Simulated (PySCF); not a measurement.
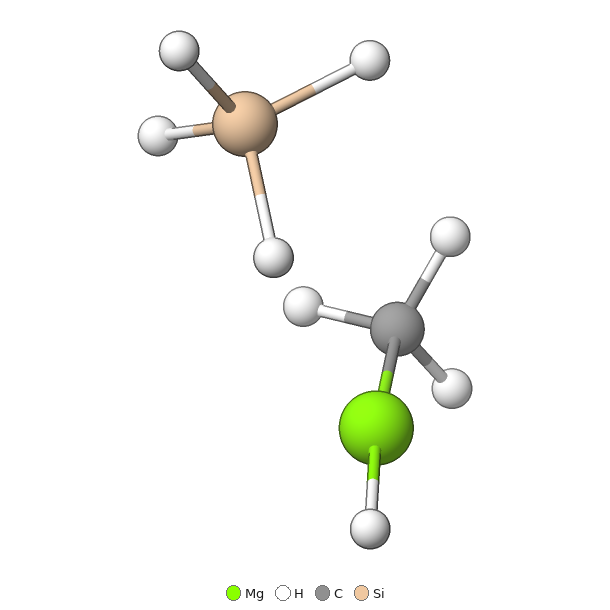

The geometry was computed by an optimisation with PBE0-D4/def2-TZVP. No frequency run is at hand to confirm it as a minimum. Method: RKS PBE0-D4/def2-SVP, density fitting (PySCF 2.14.0).

Estimate the dispersion correction.

−14.9 kJ/mol.

The PBE0-D4/def2-SVP run behind this (11 atoms in its input) took 4 s on 4 threads of Arm Neoverse V1. The host was shared, so the time is rough.
